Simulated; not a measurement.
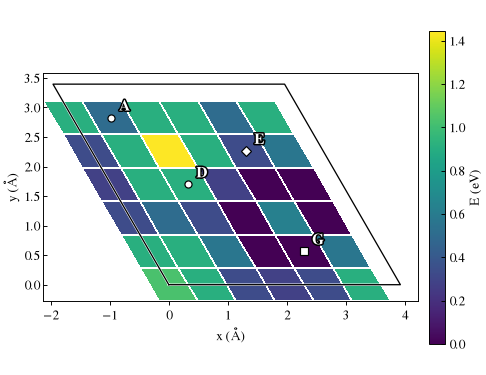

C on a two-dimensional sheet of SiGe of the honeycomb type (2 atoms of substrate and one adsorbate in a 1 × 1 cell). C is moved over the surface cell; relaxed at each place: the height of the adsorbate's atoms; substrate rigid; the origin of the map has the adsorbate above Si1. Places are given modulo a cell vector. The map is drawn in real space over the plane of the surface. The grid has 6 × 6 points; 10 points were computed and 26 follow by symmetry. Energies: eV, counted from the lowest grid point. The relaxed height changes by up to 0.8 Å between neighbouring points. The magnetic moment jumps between some neighbouring points. With one adsorbate in each 1 × 1 cell, its nearest image is 3.9 Å away, so neighbouring adsorbates interact. All numbers below come from an electronic-structure code, DFT PBE+D3(BJ), scalar-relativistic, plane waves, PAW. Settings: cutoff 420 eV, k-mesh 9×9×1, gaussian smearing 0.1 eV, spin-polarised.

Drawn: one coloured cell a grid point, the outline of one cell of the plane, lettered points.

Q: Rank the lettered points by energy, lowest first.

A: G (0.00 eV), E (0.33 eV), A (0.51 eV), D (0.91 eV).

PAW datasets: the set soft_1.

Run time: the run behind this (3 atoms in its input) needed 29 min of wall time on one thread of Arm Neoverse V2. Launch command: `dft run input.yaml --threads 1 --pin off --max-ram 3072MiB --backend cpu --events-out ev --progress --plain --runs-dir out`. The host was shared, so the time is rough. The program was a development build.
